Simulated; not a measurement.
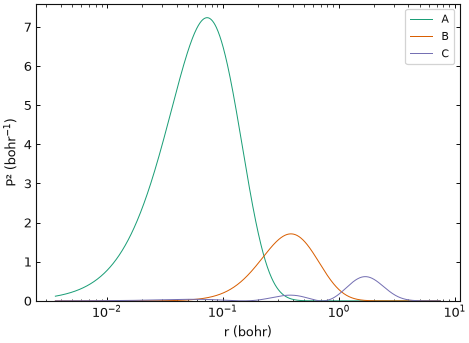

Si²⁺ (Z = 14, 12 electrons); electrons: [Ne] 3s2. Computed with the in-house radial solver: non-relativistic Kohn-Sham, exchange-only LDA, spin-polarised, spherical densities, point nucleus.

The plot shows the radial probability densities P² of 3s, 2p and 1s.

Which curve belongs to which orbital?

A is 1s; B is 2p; C is 3s. 1s: outer maximum at 0.0732 bohr, ⟨r⟩ = 0.112 bohr, 0 nodes, eigenvalue −1793 eV; 2p: outer maximum at 0.387 bohr, ⟨r⟩ = 0.538 bohr, 0 nodes, eigenvalue −115.0 eV; 3s: outer maximum at 1.70 bohr, ⟨r⟩ = 1.97 bohr, 2 nodes, eigenvalue −27.3 eV.

Time and hardware: the run behind this took 4.5 s (wall time) on one thread (processor not recorded).
